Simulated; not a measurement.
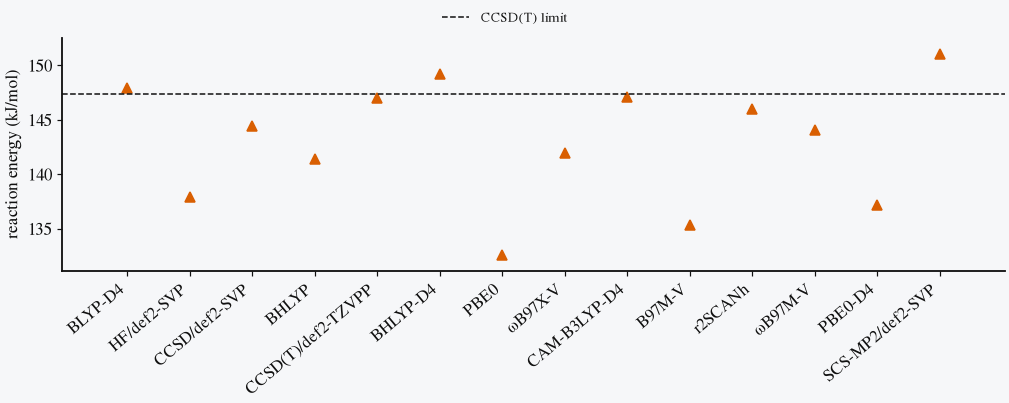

Electronic reaction energy of CH₇Al₂BO ([BH2][Al]([CH3])[O][AlH2]) + H₂ ([H][H]) → CH₆AlB ([BH2][AlH][CH3]) + AlH₃O ([OH][AlH2]) (SMILES in brackets) at several levels (functionals in def2-TZVPP unless a basis is named), isolated molecules at PBE0-D4 triple-zeta geometries, minima by their frequencies, no zero-point or thermal terms. The line is frozen-core CCSD(T) at the basis limit (MP2 extrapolated from triple and quadruple zeta, plus CCSD(T) less MP2 in a smaller set). No dispersion term is added to BHLYP, PBE0 and r2SCANh. The distance of HF/def2-SVP, CCSD/def2-SVP, CCSD(T)/def2-TZVPP and SCS-MP2/def2-SVP to the limit includes basis error.

What range do the values span, the line included?

From 132.6 kJ/mol (PBE0) to 151.1 kJ/mol (SCS-MP2/def2-SVP).

Which level comes closest to the line (CCSD(T) limit), and which misses most?

Closest CAM-B3LYP-D4 (147.0 kJ/mol) and CCSD(T)/def2-TZVPP (147.0 kJ/mol), against 147.4 kJ/mol; farthest PBE0 (132.6 kJ/mol).

Known limits of this run: one conformer of each flexible molecule.
